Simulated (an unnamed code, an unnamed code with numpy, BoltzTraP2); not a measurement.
# Band extrema and thermoelectric coefficients of BeH2 (invented, CdI2 type), part 4 of 4

Wanted: the gap, valleys, effective masses and constant-relaxation-time transport of BeH2 (invented, CdI2 type).

unnamed code; DFT PBEsol, scalar-relativistic, plane waves, PAW.

So far, hole density-of-states mass at 300 K (m_e): step 11 (transport from the interpolated bands) 4.51.

### 12. The same bands in BoltzTraP2

BoltzTraP2 reads the same dense bands, as an independent check.

This step: DFT PBEsol, scalar-relativistic, plane waves, PAW; rigid bands, constant relaxation time (BoltzTraP2 26.3.1).

Started as:

```
> btp2 -vv -n 2 interpolate -m 8 -e -0.2 -E 0.2 boltztrap.boltztrap
> btp2 -vv -n 2 integrate interpolation.bt2 250:800:250
```

Numbers of over 12 decimals in the logs are rounded to 6 here.

Output:

```text
[... loader messages cut ...]
INFO    │ successfully loaded a VASP calculation
INFO    │ Fermi energy: 0.110827
INFO    │ Number of independent second-order linear response tensors: 2
INFO    │ Nvalence (before BANDANA) = 4.0
INFO    │ BANDANA output
INFO    │ 0 -0.318970 -0.024885 True
INFO    │ 1 -0.176112 0.041134 True
INFO    │ 2 0.180119 0.455860 True
INFO    │ 3 0.233822 0.708184 True
INFO    │ 4 0.310354 0.709486 True
INFO    │ Nvalence (after BANDANA chops off low and high lying bands) = 4.0
INFO    │ there are 330 irreducible k points in the input
INFO    │ 2640 irreducible k points have been requested
INFO    │ 12 unique rotations
INFO    │ 31680 total k points in the sphere
INFO    │ 2782 irreducible k points have been generated
INFO    │ the interpolation took 0.43 s
INFO    │ about to save the results to <dir>
INFO    │ saving the results took 0.0746 s
INFO    │ successfully loaded a BT2 calculation
INFO    │ Fermi energy: 0.110827
INFO    │ sucessfully loaded interpolation.bt2
INFO    │ rebuilding the bands took 0.364 s
INFO    │ computing the DOS took 0.175 s
INFO    │ smoothing the DOS took 0.00091 s
INFO    │ Temperatures: [250. 500. 750.]
INFO    │ Fermi level from DFT: 0.110827
INFO    │ Refined Fermi level: 0.110127
INFO    │ Intrinsic chemical potential for each T: [0.11012704 0.11012704 0.11012704]
INFO    │ Chemical potentials: [-0.29700082 -0.29660497 -0.29620913 ...  0.69063556  0.69103141
INFO    │   0.69142725]
INFO    │ computing the FD moments took 1.3 s
INFO    │ trace output file: interpolation.trace
INFO    │ conductivity/seebeck output file: interpolation.condtens
INFO    │ Hall coefficient output file: interpolation.halltens
INFO    │ JSON output file: interpolation.btj
```

Elapsed: 6.7 s, on 2 threads of Arm Neoverse V2, shared host; peak memory 0.31 GiB.

Resolved: 1.6 or more steps of the interpolation mesh to the thermal or Fermi wavevector, and some 400 points in the thermal shell; interpolated between the rows of .condtens and .halltens to the stated doping; y agrees with x. Transport, by row:

```
T (K)  doping (cm^-3, + holes)  mu - E_VBM (eV)  S x (uV/K)  S z (uV/K)  sigma/tau x (1/(Ω m s))  sigma/tau z (1/(Ω m s))  kappa_e/tau x (W/(m K s))  kappa_e/tau z (W/(m K s))  R_H xyz, B along z (cm³/C)  resolved by the mesh
  250                 -1.00e21            3.899       -46.5       -51.9                  1.13e20                  3.70e19                    5.34e14                    2.40e14                    -0.00203                    no
  250                 -3.00e20            3.786       -89.2         -98                  3.34e19                  1.20e19                    1.58e14                    6.46e13                    -0.00666                    no
  250                 -1.00e20            3.734      -171.4        -168                  1.08e19                  4.13e18                    5.18e13                    1.93e13                     -0.0192                    no
  250                 -3.00e19            3.698      -265.9      -267.6                  3.24e18                  1.22e18                    1.47e13                    5.40e12                     -0.0622                    no
  250                 -1.00e19            3.672      -359.8        -360                  1.08e18                  4.04e17                    4.70e12                    1.79e12                      -0.188                    no
  250                 -1.00e18            3.621      -558.3      -556.9                  1.07e17                  4.04e16                    4.59e11                    1.79e11                       -1.89                    no
  250                  1.00e18           0.1108       664.8       665.2                  5.44e16                  2.28e16                    2.60e11                    1.09e11                        1.42                    no
  250                  1.00e19           0.0609       466.9       467.2                  5.44e17                  2.28e17                    2.61e12                    1.09e12                       0.142                    no
  250                  3.00e19           0.0364       373.1       373.5                  1.63e18                  6.84e17                    7.88e12                    3.30e12                      0.0473                    no
  250                  1.00e20           0.0076       272.8         273                  5.40e18                  2.27e18                    2.67e13                    1.12e13                      0.0141                    no
  250                  3.00e20          -0.0238       188.3       187.4                  1.60e19                  6.73e18                    8.25e13                    3.48e13                     0.00465                    no
  250                  1.00e21          -0.0729       112.6       113.6                  5.16e19                  2.14e19                    2.77e14                    1.22e14                     0.00118                    no
  500                 -1.00e21             3.89       -83.7       -85.9                  1.02e20                  3.80e19                    1.07e15                    4.18e14                    -0.00221                    no
  500                 -3.00e20            3.769      -158.6      -159.1                  3.14e19                  1.19e19                    3.10e14                    1.16e14                      -0.007                    no
  500                 -1.00e20              3.7      -244.7      -245.1                  1.06e19                  4.01e18                    9.69e13                    3.66e13                     -0.0204                    no
  500                 -3.00e19            3.641      -345.7        -346                  3.20e18                  1.21e18                    2.83e13                    1.07e13                     -0.0671                    no
  500                 -1.00e19            3.592      -439.6      -439.9                  1.07e18                  4.02e17                    9.36e12                    3.54e12                      -0.201                    no
  500                 -1.00e18            3.491      -637.6      -637.9                  1.07e17                  4.02e16                    9.30e11                    3.51e11                          -2                    no
  500                  1.00e18           0.2722       765.8       766.9                  5.02e16                  2.12e16                    4.63e11                    1.96e11                        1.16                    no
  500                  1.00e19           0.1728       567.7       568.8                  5.02e17                  2.12e17                    4.66e12                    1.97e12                       0.116                    no
  500                  3.00e19            0.125       473.5       474.5                  1.50e18                  6.35e17                    1.40e13                    5.90e12                      0.0384                    no
  500                  1.00e20           0.0714         371       372.1                  5.00e18                  2.11e18                    4.66e13                    1.97e13                      0.0114                    no
  500                  3.00e20           0.0194         280         281                  1.49e19                  6.28e18                    1.40e14                    5.89e13                     0.00368                    no
  500                  1.00e21          -0.0476       187.2       188.4                  4.81e19                  2.04e19                    4.61e14                    1.93e14                     9.75e-4                    no
  750                 -1.00e21            3.876      -118.6        -120                  9.92e19                  3.75e19                    1.52e15                    5.82e14                    -0.00222                    no
  750                 -3.00e20            3.741      -204.3      -204.6                  3.08e19                  1.16e19                    4.34e14                    1.66e14                    -0.00715                    no
  750                 -1.00e20            3.652      -293.4      -293.8                  1.04e19                  3.92e18                    1.41e14                    5.36e13                     -0.0211                    no
  750                 -3.00e19            3.568      -395.3      -395.7                  3.12e18                  1.18e18                    4.16e13                    1.59e13                     -0.0698                    no
  750                 -1.00e19            3.495      -489.4      -489.8                  1.04e18                  3.94e17                    1.38e13                    5.26e12                      -0.209                    no
  750                 -1.00e18            3.346      -687.5      -687.9                  1.04e17                  3.94e16                    1.37e12                    5.23e11                       -2.09                    no
  750                  1.00e18            0.454       821.4       820.6                  4.64e16                  1.96e16                    5.84e11                    2.35e11                       0.922                   yes
  750                  1.00e19            0.305       623.2       622.3                  4.64e17                  1.96e17                    5.89e12                    2.36e12                       0.092                   yes
  750                  3.00e19           0.2336       528.8       527.8                  1.39e18                  5.88e17                    1.77e13                    7.09e12                      0.0306                   yes
  750                  1.00e20           0.1546       425.6       424.6                  4.62e18                  1.96e18                    5.89e13                    2.36e13                     0.00908                   yes
  750                  3.00e20           0.0802       332.6       331.5                  1.38e19                  5.83e18                    1.76e14                    7.04e13                     0.00294                   yes
  750                  1.00e21          -0.0091       234.2       232.6                  4.49e19                  1.90e19                    5.81e14                    2.31e14                     7.97e-4                   yes
```

### 13. Transport again, with the gap or the interpolation changed

Another number of star functions tests whether the interpolation has settled.

This step: DFT PBEsol, scalar-relativistic, plane waves, PAW (unnamed code with numpy post-processing).

Numbers from this step:

| Quantity | Value |
| --- | --- |
| hole density-of-states mass at 300 K | 4.6 m_e, all valleys |
| electron density-of-states mass at 300 K | 2.17 m_e, all valleys; rough where light |

Mean of the diagonal. Seebeck coefficient against p-type doping:

```
p-type doping (cm^-3)  600 K (μV/K)  900 K (μV/K)
               1.0e17           989          1042
               1.0e18           791           843
               3.0e18           696           749
               1.0e19           592           645
               3.0e19           498           550
               1.0e20           395           447
               3.0e20           303           353
               1.0e21           208           253
```

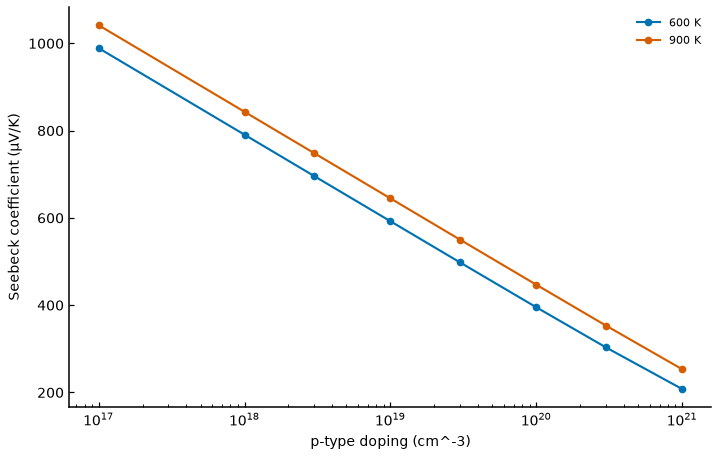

Seebeck coefficient, plotted against p-type doping.

Settings: bands on 18×18×10 points, 394 star functions (1 a point), sums on 60×60×28; no shift of the gap.

For p-type 1e18 cm⁻³ at 900 K the Seebeck coefficient goes from 844 to 843 µV/K.

### 14. What came out

```json
{"gap": "3.712 eV, indirect", "valence-band maximum": "Γ–K at 0.73", "conduction-band minimum": "k = (0, 0.44, -0.34)", "electron masses (mₑ)": "0.149, 0.896, 1.39", "electron valleys": "6", "hole masses (mₑ)": "0.275, 1.06, 6.11", "hole valleys": "6", "Seebeck coefficient at 300 K, p-type 1e19 cm⁻³ (x, y, z)": "492, 492, 495 µV/K"}
```

BeH2 (invented, CdI2 type) has an indirect gap of 3.71 eV at this level, from Γ–K at 0.73 to k = (0, 0.44, -0.34), with conductivity masses of 0.35 mₑ (from the curvature) for electrons and 0.63 mₑ for holes. The conduction valley is strongly anisotropic: its heaviest mass is 9.3 times its lightest. Between 1e17 and 1e18 cm⁻³ the Seebeck coefficient of holes falls by 198 µV/K, the (k/e) ln 10 = 198 µV/K a decade of a non-degenerate gas. Semilocal functionals usually give gaps that are too small, and light masses that are too light along with them. The structure was built on a prototype and is not known to exist; its stability against other structures was not tested.

[Launcher and loader lines and one remark on files are left out of these logs.]

[Logs are printed without paths, hosts, clocks, repeated set-up lines and the standing remarks that a program may print on its own settings, such as how far it seeks lower states.]

[Hosts, paths, dates, database ids (printed as entryN), source tags and the programs' standing remarks are cut or masked in the printed files.]
